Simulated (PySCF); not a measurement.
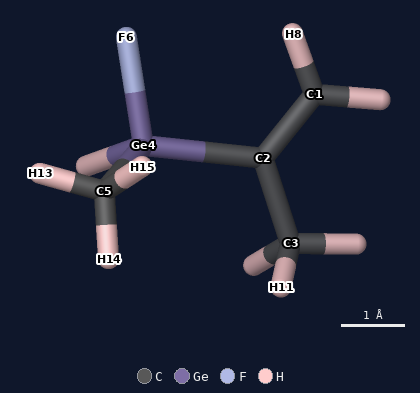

The input geometry (stick view, seen at a tilt; atoms are numbered from 1 in the order of the input). Sticks mark near contacts.

Run report: C$_{4}$H$_{9}$FGe, NMR shielding calculation

C$_{4}$H$_{9}$FGe, computed with GIAO OPBE/def2-SVPD NMR shielding, non-relativistic, IEF-PCM dichloromethane (PySCF 2.14.0).

The geometry comes from this level: GFN2-xTB. It belongs to a series of runs on one base structure; here: solvent dichloromethane; OPBE/def2-SVPD; conv 1e-06; guess huckel. Figures and captions count atoms from 1; the log counts them from 0 in places.

**Input file**
```
{"job": {"kind": "nmr", "xc": "OPBE", "basis": "def2-SVPD", "solvent": "dichloromethane", "pop": true, "scf": {"conv": 1e-06, "guess": "huckel"}}, "charge": 0, "multiplicity": 1}
C     -1.563121     1.334810    -0.466917
C     -0.983060     0.213339    -0.070598
C     -1.566733    -1.142152    -0.317990
Ge     0.753585     0.250966     0.879475
C      2.357714    -0.278751    -0.150911
F      1.043947     1.948139     1.275937
H     -2.507322     1.339638    -0.991919
H     -1.112323     2.294877    -0.274800
H     -2.547064    -1.069096    -0.784842
H     -1.660392    -1.686930     0.621771
H     -0.910232    -1.719556    -0.969584
H      0.699643    -0.363319     2.271228
H      3.252523    -0.091748     0.436373
H      2.325125    -1.330959    -0.415281
H      2.413296     0.308732    -1.063852
```

The first line tells a small driver script what to run in PySCF; the rest is the geometry in Å.

Hardware: 1 CPU thread, shared host.

Launched with:
```bash
OMP_NUM_THREADS=1 python <driver script> task.json out
```

**Output**
```
final grid: 117824 points
cycle   1  E = -2323.2587569886  dE =  9.066e+00  |g| = 5.571e+00  |ddm| = 1.064e+01
cycle   2  E = -2269.3004929104  dE =  5.396e+01  |g| = 1.479e+01  |ddm| = 3.623e+01
cycle   3  E = -2320.9121930228  dE = -5.161e+01  |g| = 5.980e+00  |ddm| = 4.388e+01
cycle   4  E = -2333.8424739725  dE = -1.293e+01  |g| = 2.060e+00  |ddm| = 3.994e+01
cycle   5  E = -2333.6275439005  dE =  2.149e-01  |g| = 1.946e+00  |ddm| = 6.739e+00
cycle   6  E = -2334.7341367132  dE = -1.107e+00  |g| = 2.919e-01  |ddm| = 5.018e+00
cycle   7  E = -2334.7258929856  dE =  8.244e-03  |g| = 3.433e-01  |ddm| = 8.701e-01
cycle   8  E = -2334.7555859293  dE = -2.969e-02  |g| = 5.896e-02  |ddm| = 5.170e-01
cycle   9  E = -2334.7561459415  dE = -5.600e-04  |g| = 2.604e-02  |ddm| = 1.098e-01
cycle  10  E = -2334.7563134533  dE = -1.675e-04  |g| = 5.262e-03  |ddm| = 4.675e-02
cycle  11  E = -2334.7563198772  dE = -6.424e-06  |g| = 1.832e-03  |ddm| = 8.320e-03
cycle  12  E = -2334.7563206564  dE = -7.792e-07  |g| = 4.269e-04  |ddm| = 3.425e-03
converged SCF energy = -2334.7563206564

GIAO shielding tensors (ppm)
atom      isotropic    diamagn.    paramagn.     s11        s22        s33       span
  0 C       77.334     275.815    -198.481    -18.878     84.044    166.835    185.713
  1 C       52.109     293.547    -241.438    -38.806     33.122    162.010    200.816
  2 C      172.024     279.315    -107.291    160.510    161.950    193.612     33.102
  3 Ge    1393.916    2760.764   -1366.847   1267.894   1384.139   1529.717    261.823
  4 C      190.324     269.975     -79.651    180.554    189.319    201.097     20.543
  5 F      408.560     484.057     -75.497    382.166    414.706    428.808     46.642
  6 H       25.462      31.161      -5.699     22.779     25.106     28.500      5.721
  7 H       25.875      29.238      -3.362     23.069     23.549     31.008      7.939
  8 H       29.612      26.281       3.331     26.088     27.876     34.873      8.785
  9 H       29.664      27.712       1.952     25.359     28.838     34.797      9.438
 10 H       29.741      32.774      -3.034     25.233     29.340     34.650      9.417
 11 H       25.630      31.997      -6.367     19.418     21.183     36.290     16.871
 12 H       30.857      28.031       2.826     26.222     28.074     38.275     12.053
 13 H       31.183      33.392      -2.208     26.266     28.625     38.659     12.392
 14 H       31.076      33.963      -2.887     26.523     28.756     37.949     11.426
```

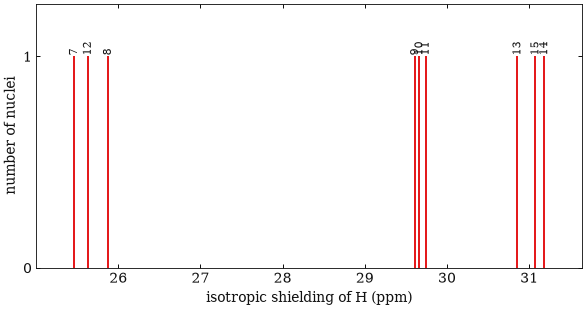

Isotropic shieldings of the hydrogen nuclei in this fixed geometry, labelled by atom number; shielding grows to the right, so chemical shift grows to the left. The least shielded is H7 (25.5 ppm), the most shielded H14 (31.2 ppm).

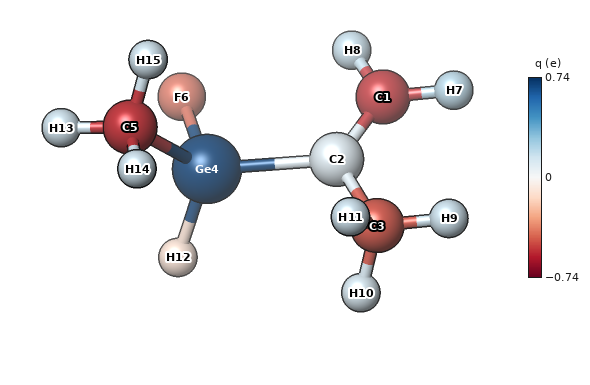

ESP-fitted charges, as the colour of each atom (ball-and-stick view, seen at a tilt; atoms are numbered from 1 in the order of the input). By element: C −0.54 to +0.09, Ge +0.70, F −0.42 and H −0.12 to +0.22 e.

**Key numbers**

- outcome: converged
- total energy: −2334.756321 hartree
- HOMO: −6.46 eV
- LUMO: −0.98 eV
- dipole moment: 3.68 D
- isotropic shielding, C: 52.1 to 190.3 ppm
- isotropic shielding, Ge: 1393.9 ppm
- isotropic shielding, F: 408.6 ppm
- isotropic shielding, H: 25.5 to 31.2 ppm
- wall time: 31 s
- peak memory: 0.93 GiB

**Remarks**

Settings chosen away from the usual ones: solvent dichloromethane; OPBE/def2-SVPD; conv 1e-06; guess huckel. Spin–orbit coupling is left out, which matters for the heavy atoms.

Hardware: one thread of Arm Neoverse V1. The machine was shared with other jobs.
